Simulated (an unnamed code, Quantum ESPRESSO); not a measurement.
# Rh(100), 5 layers against a metal electrode: the electrode's level over the Fermi level at a withheld member of a series

Method. Quantum ESPRESSO 7.5, PBE, GBRV ultrasoft. The slab is relaxed neutral, then held. ESM with bc3: vacuum below and a metal electrode about 6 Å above the top atoms. Cold smearing of 0.02 Ry. Charges are set per cell from the starting area. The slabs take the lattice constants of the bulk relaxed by the same program. The series steps the charge of the slab (positive: electrons removed).

```tsv
charge of the slab	electrode's level over the Fermi level (eV)
1 ×10¹³ e/cm²	5.902
2 ×10¹³ e/cm²	6.707
4.5 ×10¹³ e/cm²	8.741
6 ×10¹³ e/cm²	9.976
7 ×10¹³ e/cm²	10.804
8 ×10¹³ e/cm²	11.636
```

To predict: What is the electrode's level over the Fermi level at 3 ×10¹³ e/cm²?

**Worked estimate.** The rows at 2 ×10¹³ e/cm² and 4.5 ×10¹³ e/cm² give a slope of (8.741 − (6.707))/(4.5 − (2)) = 0.8136, so a straight line gives 7.521 eV. A parabola through these and the row at 1 ×10¹³ e/cm² gives 7.517 eV.

**Check.** 7.516 eV. The line misses by +0.005 and the parabola by +0.001 eV. Both misses are under 5 % of the step from the nearer row.

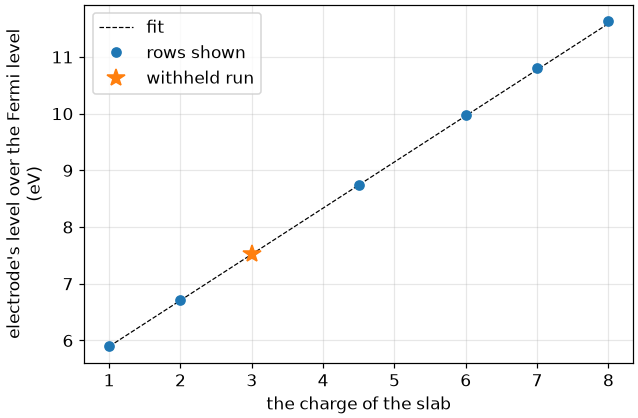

The rows shown, the fit and the withheld run.

Caveats: Vacuum fills the gap; ions don't answer the charge; added electrons can spill towards the electrode at the most negative charges. Charges count on the starting cell, which the relaxation changed by some per cent. Members without a usable value, or on the other side of zero field or charge, are not listed.

Wall times in the study that this comes from, which may hold more runs than are used here (Quantum ESPRESSO's pw.x, SCF, PBE, Rh, 5 atoms, k-mesh 12×12×1, cutoff 40 Ry): 10 runs, 98 s to 2.7 min each, on 4 MPI ranks of Arm Neoverse V1, shared host.

[Logs are printed without paths, hosts, clocks, repeated set-up lines and the standing remarks that a program may print on its own settings, such as how far it seeks lower states.]
